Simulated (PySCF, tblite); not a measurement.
**C₉H₁₀N₂: geometry, infrared bands and NMR shifts**

Aim: predict the infrared bands and NMR shifts of C₉H₁₀N₂ (`C#CCn1ccc(C2CC2)n1`).

Programs: tblite 0.8.0 and PySCF 2.14.0, with density-fitted response routines of our own. Each step states its level of theory. These are calculated values for one molecule in the gas phase, unless marked as measured. Atoms count from 0, in the outputs and in this text.

## Step 1: The starting structure

21 atoms, charge 0, multiplicity 1; geometry from: force field or distance geometry start.

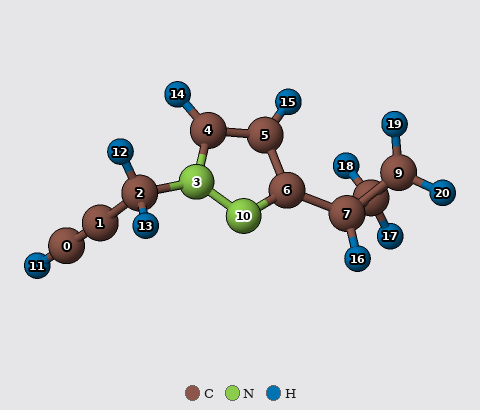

The starting geometry (carbon brown, nitrogen green, hydrogen blue), atoms numbered.

## Step 2: Geometry optimisation with GFN2-xTB

The job: settings as JSON, then the geometry in Å.

```
{"job": {"kind": "relax", "xc": "GFN2-xTB", "basis": "xTB"}, "charge": 0, "multiplicity": 1}
C      4.150300     0.153300    -1.430000
C      3.570700     0.174700    -0.372500
C      2.901800     0.162100     0.956600
N      1.458300    -0.039300     0.715600
C      0.877200    -1.273200     0.690100
C     -0.471300    -1.084000     0.447700
C     -0.679200     0.295800     0.349100
C     -1.994100     0.953600     0.107800
C     -2.931000     0.218900    -0.849900
C     -3.263900     0.336900     0.609600
N      0.521000     0.867000     0.525700
H      4.649700     0.131200    -2.363400
H      3.294700    -0.636600     1.591200
H      3.084100     1.167400     1.375500
H      1.408500    -2.202300     0.815700
H     -1.225100    -1.859800     0.371700
H     -1.984100     2.072800     0.058800
H     -3.381700     0.883100    -1.610400
H     -2.649500    -0.794700    -1.171000
H     -3.260800    -0.586800     1.232300
H     -4.084600     1.076900     0.831400
```

The run is started by

```sh
$ OMP_NUM_THREADS=1 python probes_run.py task.json out
```

The driver reads the jobs from task.json and runs them one after another.

Output:

```text
step      E/eV     max force
  0    -818.94094    2.253
  1    -819.15626    1.201
  2    -819.20840    3.238
  3    -819.29199    0.905
  4    -819.32347    0.494
  5    -819.34171    0.313
  6    -819.35772    0.338
  7    -819.37614    0.415
  8    -819.39292    0.304
  9    -819.40496    0.248
 10    -819.41257    0.202
 11    -819.41757    0.178
 12    -819.42194    0.164
 13    -819.42717    0.171
 14    -819.43242    0.160
 15    -819.43638    0.139
 16    -819.43913    0.134
 17    -819.44174    0.150
 18    -819.44460    0.135
 19    -819.44704    0.113
 20    -819.44883    0.092
 21    -819.45048    0.097
 22    -819.45257    0.124
 23    -819.45494    0.120
 24    -819.45683    0.096
 25    -819.45805    0.077
 26    -819.45902    0.072
 27    -819.46001    0.086
 28    -819.46099    0.078
 29    -819.46183    0.071
 30    -819.46251    0.061
 31    -819.46307    0.052
 32    -819.46353    0.044
 33    -819.46392    0.047
 34    -819.46429    0.053
 35    -819.46469    0.049
 36    -819.46508    0.040
 37    -819.46537    0.037
 38    -819.46555    0.041
 39    -819.46570    0.039
 40    -819.46586    0.030
 41    -819.46603    0.023
 42    -819.46617    0.025
 43    -819.46627    0.027
 44    -819.46635    0.027
 45    -819.46644    0.025
 46    -819.46656    0.034
 47    -819.46667    0.033
 48    -819.46676    0.018
 49    -819.46682    0.016
 50    -819.46688    0.019
 51    -819.46695    0.026
 52    -819.46704    0.024
 53    -819.46712    0.016
 54    -819.46718    0.017
 55    -819.46722    0.016
 56    -819.46728    0.020
 57    -819.46737    0.024
 58    -819.46751    0.031
 59    -819.46766    0.037
 60    -819.46781    0.034
 61    -819.46795    0.033
 62    -819.46814    0.038
 63    -819.46841    0.043
 64    -819.46876    0.046
 65    -819.46919    0.048
 66    -819.46967    0.043
 67    -819.47018    0.045
 68    -819.47069    0.047
 69    -819.47115    0.041
 70    -819.47154    0.036
 71    -819.47187    0.038
 72    -819.47218    0.041
 73    -819.47242    0.053
 74    -819.47256    0.061
 75    -819.47274    0.027
 76    -819.47294    0.026
 77    -819.47316    0.029
 78    -819.47332    0.021
 79    -819.47341    0.034
 80    -819.47349    0.019
 81    -819.47361    0.022
 82    -819.47380    0.048
 83    -819.47404    0.060
 84    -819.47426    0.049
 85    -819.47445    0.034
 86    -819.47466    0.035
 87    -819.47493    0.072
 88    -819.47525    0.096
 89    -819.47556    0.087
 90    -819.47584    0.052
 91    -819.47610    0.049
 92    -819.47639    0.052
 93    -819.47669    0.122
 94    -819.47701    0.053
 95    -819.47737    0.075
 96    -819.47797    0.065
 97    -819.47834    0.061
 98    -819.47900    0.037
 99    -819.47948    0.060
100    -819.47974    0.051
101    -819.47985    0.111
102    -819.48020    0.042
103    -819.48047    0.053
104    -819.48077    0.052
105    -819.48090    0.048
106    -819.48103    0.043
107    -819.48122    0.046
108    -819.48132    0.032
109    -819.48138    0.019
110    -819.48144    0.015
111    -819.48150    0.021
112    -819.48156    0.019
113    -819.48162    0.017
114    -819.48167    0.017
115    -819.48172    0.019
116    -819.48177    0.020
117    -819.48184    0.023
118    -819.48191    0.020
119    -819.48198    0.016
120    -819.48203    0.032
121    -819.48208    0.015
122    -819.48213    0.015
123    -819.48216    0.015
124    -819.48220    0.019
125    -819.48223    0.023
126    -819.48226    0.013
127    -819.48230    0.011
128    -819.48232    0.011
129    -819.48233    0.009
```

Along the way: (not every step is listed)

```tsv
step	energy from step 0 (eV)	largest force (eV/Å)
0	0.0000	2.2526
1	-0.2153	1.2011
2	-0.2675	3.2384
3	-0.3511	0.9047
4	-0.3825	0.4938
5	-0.4008	0.3130
6	-0.4168	0.3375
7	-0.4352	0.4153
8	-0.4520	0.3040
19	-0.5061	0.1126
30	-0.5216	0.0606
41	-0.5251	0.0231
52	-0.5261	0.0244
63	-0.5275	0.0433
74	-0.5316	0.0614
85	-0.5335	0.0343
96	-0.5370	0.0646
107	-0.5403	0.0462
118	-0.5410	0.0203
124	-0.5413	0.0193
125	-0.5413	0.0230
126	-0.5413	0.0128
127	-0.5414	0.0107
128	-0.5414	0.0106
129	-0.5414	0.0093
```

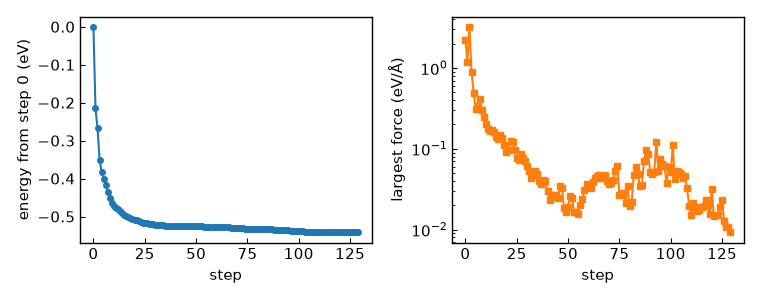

Energy and force, step by step.

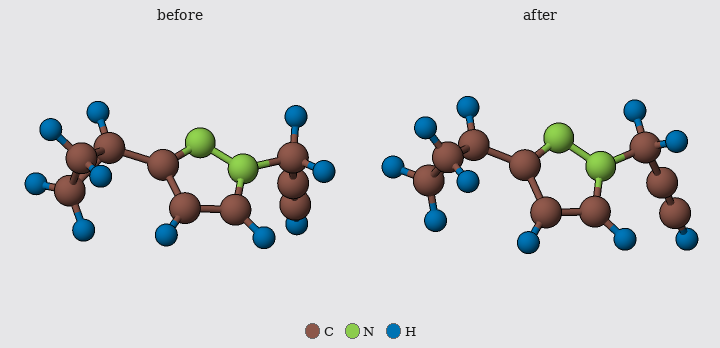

Before and after, at one scale.

Close pairs (by a distance rule), those that changed most:

```tsv
bond	before (Å)	after (Å)	change (Å)
C9–H20	1.127	1.079	-0.048
C7–H16	1.120	1.082	-0.038
C2–N3	1.477	1.441	-0.036
C1–C2	1.488	1.452	-0.036
C9–H19	1.114	1.079	-0.034
C8–H17	1.106	1.079	-0.026
C6–C7	1.490	1.466	-0.023
C7–C8	1.528	1.505	-0.023
```

The final coordinates are the input of the step that follows.

## Step 3: Infrared spectrum with GFN2-xTB

The job: settings as JSON, then the geometry in Å.

```
{"job": {"kind": "ir", "xc": "GFN2-xTB", "basis": "xTB"}, "charge": 0, "multiplicity": 1}
C      4.352148    -0.380805    -1.101387
C      3.645270     0.022429    -0.224681
C      2.749446     0.467215     0.827715
N      1.396642     0.036332     0.581725
C      0.957636    -1.219234     0.366184
C     -0.400884    -1.138905     0.181374
C     -0.701341     0.232574     0.304977
C     -2.002264     0.902131     0.206057
C     -3.044411     0.387664    -0.750080
C     -3.240035     0.216893     0.720322
N      0.404530     0.921853     0.545276
H      4.987830    -0.715791    -1.865549
H      3.101917     0.076521     1.792383
H      2.731371     1.560440     0.870823
H      1.628459    -2.055015     0.355451
H     -1.078243    -1.945262    -0.011910
H     -1.930058     1.974075     0.337397
H     -3.652285     1.110672    -1.272245
H     -2.801199    -0.483551    -1.338884
H     -3.128031    -0.771831     1.138881
H     -3.985418     0.818535     1.217784
```

Output:

```text
mode    cm-1     km/mol
  1      23.6      0.22
  2      50.0      0.48
  3      91.7      0.28
  4     153.8      3.41
  5     159.7      1.50
  6     229.5      1.06
  7     271.6      1.93
  8     293.0      1.43
  9     373.3      1.93
 10     404.7      1.66
 11     482.3      2.14
 12     586.7      0.33
 13     623.8      1.04
 14     642.9     24.08
 15     658.2     13.38
 16     678.2      3.38
 17     754.9     13.37
 18     793.2      5.39
 19     804.3      0.20
 20     811.0      4.55
 21     865.1      2.35
 22     939.8      2.35
 23     951.7      0.82
 24     957.6      2.06
 25     983.5      4.43
 26    1013.6      3.65
 27    1032.0     14.87
 28    1047.2      5.48
 29    1065.7      1.05
 30    1068.9     23.18
 31    1075.0     15.59
 32    1099.2      0.40
 33    1145.7     12.01
 34    1156.5      0.11
 35    1172.2      2.27
 36    1235.7      0.61
 37    1284.6      4.27
 38    1335.4     33.67
 39    1353.7     35.72
 40    1392.2     49.28
 41    1412.4      5.43
 42    1435.0     10.18
 43    1437.5      0.03
 44    1478.6      1.73
 45    1491.9      9.81
 46    1551.7     41.80
 47    2294.1      6.11
 48    2892.2     31.69
 49    2967.5      3.98
 50    3063.4     15.02
 51    3088.3     24.50
 52    3089.1     19.69
 53    3092.1     16.63
 54    3110.8     70.31
 55    3164.9     14.99
 56    3180.6     31.13
 57    3398.7      8.53
```

The strongest bands and the atoms that carry them (share of the mass-weighted mode):

```tsv
cm⁻¹	km/mol	atoms
1335	33.7	N3 30 %, C7 13 %, C2 11 %
1354	35.7	N3 25 %, N10 23 %, C7 14 %
1392	49.3	C6 29 %, C5 17 %, N10 15 %
1552	41.8	C6 43 %, C5 14 %, N10 13 %, C4 12 %
2892	31.7	H12 93 %
3088	24.5	H20 55 %, H19 29 %
3111	70.3	H18 27 %, H19 22 %, H17 20 %, H20 18 %
3181	31.1	H15 71 %, H14 20 %
```

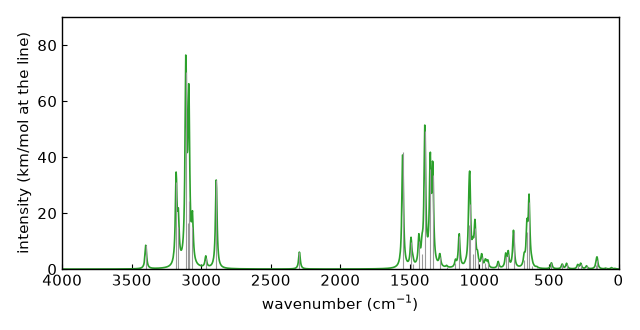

The infrared spectrum from these modes, unscaled. Lines are broadened to a width of 14 cm⁻¹ (Lorentzian).

## Step 4: Shielding tensors: PBE0/pcSseg-1

The job, as its differences from that of step 3:

```diff
@@ -1,2 +1,2 @@
-{"job": {"kind": "ir", "xc": "GFN2-xTB", "basis": "xTB"}, "charge": 0, "multiplicity": 1}
+{"job": {"kind": "nmr", "xc": "PBE0", "basis": "pcSseg-1"}, "charge": 0, "multiplicity": 1}
 C      4.352148    -0.380805    -1.101387
```

With the program's defaults for keys left out, this is: GIAO PBE0/pcSseg-1 NMR shielding, non-relativistic, gas phase.

Output:

```text
coarse grid: 18104 points
cycle   1  E = -457.6145840368  dE =  2.190e+00  |g| = 5.591e-01  |ddm| = 4.468e+00
cycle   2  E = -457.5420277576  dE =  7.256e-02  |g| = 8.113e-01  |ddm| = 1.342e+00
cycle   3  E = -457.6848136807  dE = -1.428e-01  |g| = 1.937e-01  |ddm| = 8.222e-01
cycle   4  E = -457.6929804343  dE = -8.167e-03  |g| = 6.687e-02  |ddm| = 2.085e-01
cycle   5  E = -457.6938498632  dE = -8.694e-04  |g| = 2.868e-02  |ddm| = 5.646e-02
cycle   6  E = -457.6940286408  dE = -1.788e-04  |g| = 7.220e-03  |ddm| = 2.527e-02
cycle   7  E = -457.6940403187  dE = -1.168e-05  |g| = 2.032e-03  |ddm| = 7.026e-03
cycle   8  E = -457.6940412270  dE = -9.083e-07  |g| = 5.453e-04  |ddm| = 2.101e-03
final grid: 176576 points
cycle   9  E = -457.7582578049  dE = -5.762e-05  |g| = 8.250e-03  |ddm| = 5.009e-02
cycle  10  E = -457.7582551970  dE =  2.608e-06  |g| = 9.010e-03  |ddm| = 1.791e-02
cycle  11  E = -457.7582751566  dE = -1.996e-05  |g| = 1.841e-03  |ddm| = 9.046e-03
cycle  12  E = -457.7582759196  dE = -7.631e-07  |g| = 5.117e-04  |ddm| = 1.569e-03
cycle  13  E = -457.7582759784  dE = -5.882e-08  |g| = 1.620e-04  |ddm| = 5.057e-04
cycle  14  E = -457.7582759847  dE = -6.243e-09  |g| = 4.726e-05  |ddm| = 1.894e-04
cycle  15  E = -457.7582759852  dE = -4.792e-10  |g| = 1.739e-05  |ddm| = 6.033e-05
converged SCF energy = -457.7582759852

GIAO shielding tensors (ppm)
atom      isotropic    diamagn.    paramagn.     s11        s22        s33       span
  0 C      106.112     255.561    -149.449     36.167     39.201    242.967    206.800
  1 C      102.360     264.670    -162.310      1.777      8.558    296.745    294.968
  2 C      143.690     240.645     -96.955    122.421    133.342    175.307     52.886
  3 N       43.355     337.694    -294.339    -57.935     66.583    121.417    179.352
  4 C       53.645     253.178    -199.533    -23.044     44.580    139.399    162.443
  5 C       81.172     259.710    -178.538      5.681     74.583    163.253    157.572
  6 C       27.437     251.374    -223.937    -36.607      1.087    117.832    154.439
  7 C      174.029     241.474     -67.445    138.517    159.714    223.857     85.340
  8 C      175.096     253.963     -78.867    141.556    173.792    209.939     68.384
  9 C      174.796     256.521     -81.725    140.714    173.735    209.940     69.226
 10 N      -72.972     328.208    -401.180   -267.961    -77.340    126.385    394.346
 11 H       29.872      33.321      -3.449     24.811     25.076     39.729     14.918
 12 H       26.830      24.595       2.235     22.584     25.837     32.068      9.484
 13 H       26.605      27.043      -0.437     21.242     27.427     31.148      9.906
 14 H       24.136      33.293      -9.157     21.049     24.271     27.088      6.039
 15 H       25.831      34.503      -8.672     22.333     25.441     29.720      7.387
 16 H       29.615      30.875      -1.260     21.789     28.368     38.687     16.898
 17 H       30.754      29.983       0.771     24.847     26.438     40.976     16.129
 18 H       31.171      32.179      -1.008     25.141     29.542     38.830     13.689
 19 H       31.223      32.034      -0.812     25.130     29.677     38.860     13.729
 20 H       30.756      29.872       0.884     24.826     26.448     40.993     16.167
```

Run time: 63 s. Hardware: 1 thread of Arm Neoverse V1, shared host; peak memory 1.2 GiB.

The references, computed at this level on geometries of the same kind, shield at (ppm): 1H TMS 31.72, 13C TMS 186.9, 15N NH3 267.7. Their shielding less the atom's gives the shift. The references are single molecules in the gas phase, so shifts against H2O, NH3 or PH3 are not on the usual liquid scales. Atoms listed in one row are averaged.

```tsv
atoms	environment	σ (ppm)	δ (ppm)	δ scaled to CDCl3
C6	substituted aromatic carbon next to a ring nitrogen	27.4	159.5	153.7
C4	aromatic CH next to a ring nitrogen	53.6	133.3	128.2
C5	aromatic CH	81.2	105.8	101.3
C1	alkyne carbon	102.4	84.6	80.6
C0	terminal alkyne carbon	106.1	80.8	77.0
C2	propargylic sp3 CH2 bonded to N	143.7	43.2	40.3
C7	three-membered-ring carbon	174.0	12.9	10.7
C8, C9	three-membered-ring carbon	174.9	12.0	9.8
H14	hydrogen on an aromatic CH next to a ring nitrogen	24.14	7.58	7.25
H15	hydrogen on an aromatic CH	25.83	5.89	5.65
H12, H13	hydrogen on a propargylic sp3 CH2 bonded to N	26.72	5.00	4.82
H16	hydrogen on a three-membered-ring carbon	29.61	2.10	2.09
H11	hydrogen on a terminal alkyne carbon	29.87	1.85	1.84
H17, H20	hydrogen on a three-membered-ring carbon	30.75	0.96	1.01
H18, H19	hydrogen on a three-membered-ring carbon	31.20	0.52	0.60
N10	pyridine-type nitrogen of an azole	-73.0	340.7	–
N3	pyrrole-type ring nitrogen	43.4	224.4	–
```

The scaled column applies a straight-line fit of computed shieldings to shifts measured in CDCl3 (root-mean-square error 0.16 ppm for H, 1.9 ppm for C).

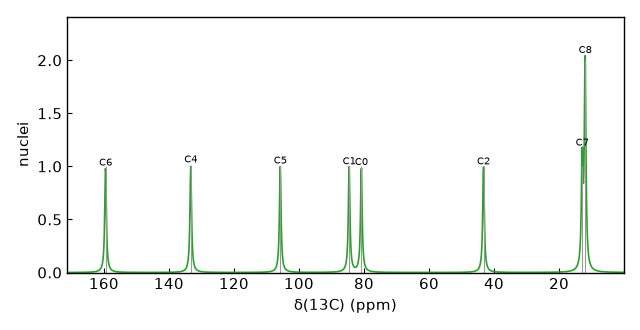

13C lines at the computed shifts, without couplings. Lines are broadened to a width of 0.59 ppm (Lorentzian).

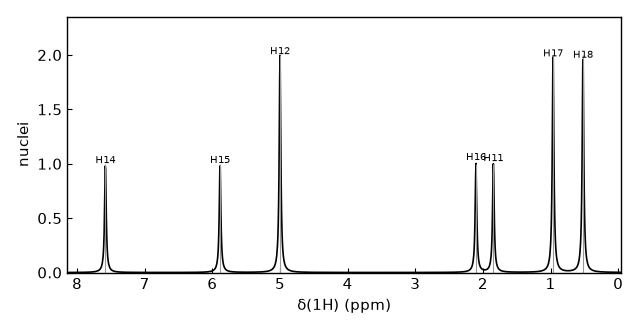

1H lines at the computed shifts, without couplings. Lines are broadened to a width of 0.03 ppm (Lorentzian).

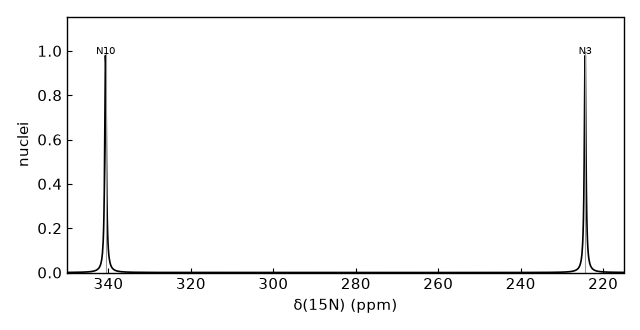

15N lines at the computed shifts, without couplings. Lines are broadened to a width of 0.47 ppm (Lorentzian).

Charges from the same density, by scheme (e):

```tsv
atoms	Mulliken	IAO	Hirshfeld	ESP fit
C0	-0.32	-0.23	-0.11	-0.56
C1	0.08	-0.04	-0.04	0.17
C2	0.17	-0.17	0.01	-0.28
N3	-0.46	0.04	0.04	0.60
C4	0.29	-0.10	-0.02	-0.38
C5	-0.36	-0.26	-0.11	-0.38
C6	0.26	0.09	0.03	0.42
C7	-0.21	-0.14	-0.04	-0.17
C8, C9	-0.18	-0.29	-0.09	-0.28
N10	-0.28	-0.28	-0.15	-0.68
```

Hirshfeld charges:

C0 -0.11; C1 -0.04; C2 0.01; N3 0.04; C4 -0.02; C5 -0.11; C6 0.03; C7 -0.04; C8 -0.09; C9 -0.09; N10 -0.15; H11 0.10; H12 0.06; H13 0.07; H14 0.06; H15 0.05; H16 0.05; H17 0.05; H18 0.04; H19 0.04; H20 0.05

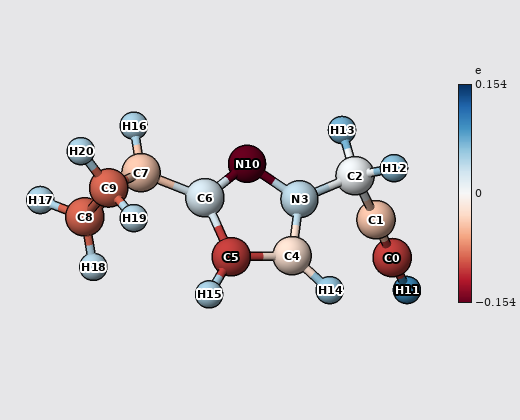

Hirshfeld charges, as colours on the atoms.

Mayer bond orders: C0–C1 2.59, C1–C2 1.06, C2–N3 0.91, N3–C4 1.13, C4–C5 1.49, C5–C6 1.26, C6–C7 1.07, C7–C8 0.94, C8–C9 0.97, C6–N10 1.50, N10–N3 1.19, C9–C7 0.94.

Ring of atoms N3, C4, C5, C6, N10: NICS(0) -12.6, NICS(1) -11.3, NICS(1)zz -27.9 ppm.

Ring of atoms C7, C8, C9: NICS(0) -42.3, NICS(1) -7.6, NICS(1)zz -23.6 ppm.

In rings of three or four atoms NICS is ruled by the nearby σ bonds, so it says little on aromaticity.

The fields below are evaluated on a grid from the run's orbitals.

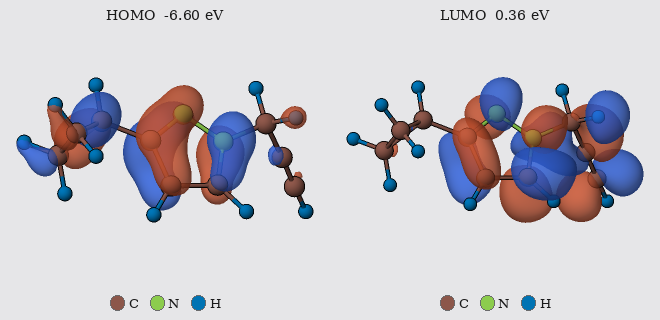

Frontier orbitals at PBE0/pcSseg-1; each surface holds 70 % of the orbital's density, blue and red mark the sign.

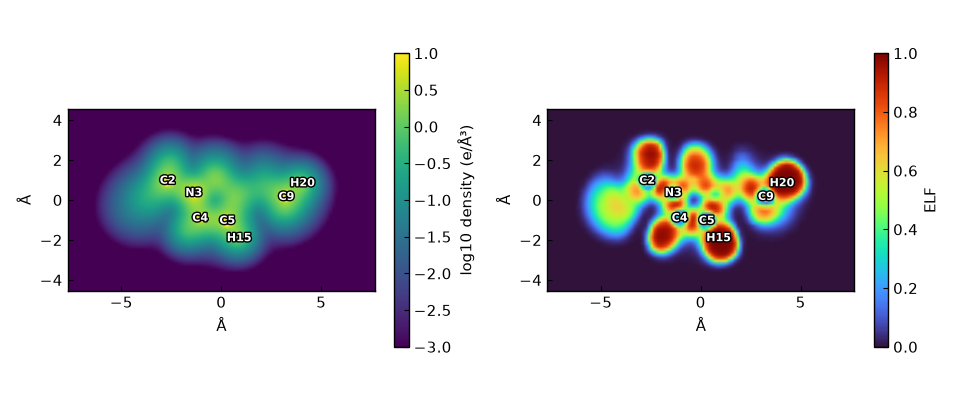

Density (left) and ELF (right) in a plane through or near 7 of the atoms.

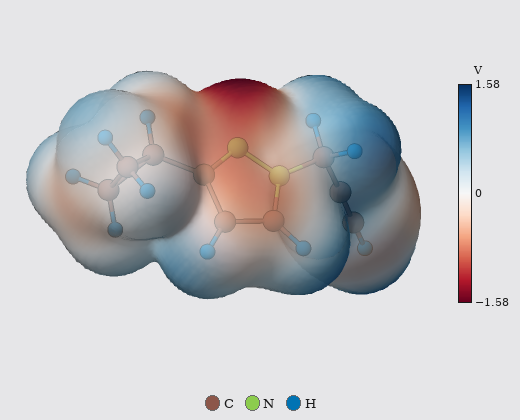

Electrostatic potential on the surface of density 0.002 e/bohr³; red is low, blue high. It runs from -1.58 V near N10 to 1.37 V near H11.

## Step 5: Outcome

```
                                                               quantity                                                  value
                              strongest single infrared mode (GFN2-xTB)                                   3111 cm⁻¹, 70 km/mol
                                           zero-point energy (GFN2-xTB)                                         104.7 kcal/mol
13C shifts against TMS (PBE0/pcSseg-1, means over atoms taken as alike)  159.5, 133.3, 105.8, 84.6, 80.8, 43.2, 12.9, 12.0 ppm
 1H shifts against TMS (PBE0/pcSseg-1, means over atoms taken as alike)           7.58, 5.89, 5.00, 2.10, 1.85, 0.96, 0.52 ppm
                                 15N shifts against NH3 (PBE0/pcSseg-1)                                       340.7, 224.4 ppm
                                  surface potential, least and greatest                                     -1.58 V and 1.37 V
```

**Reading.** Relaxing lowered the energy by 0.541 eV in 129 steps; the bonded pair that moved most is C9–H20, from 1.127 to 1.079 Å. All 57 modes are real, so the xTB geometry is a minimum. The strongest single mode, at 3111 cm⁻¹, is spread over several atoms, H18, H19, H17, H20 among them. Unscaled tight-binding wavenumbers are off by several per cent, some by more. Its intensities can rank the bands wrongly. At PBE0/pcSseg-1: Shielding is most anisotropic at N10 (span 394 ppm, paramagnetic term -401 ppm). NICS(1)zz of -28 ppm above the planar ring from N3 marks a diatropic (aromatic) ring current.
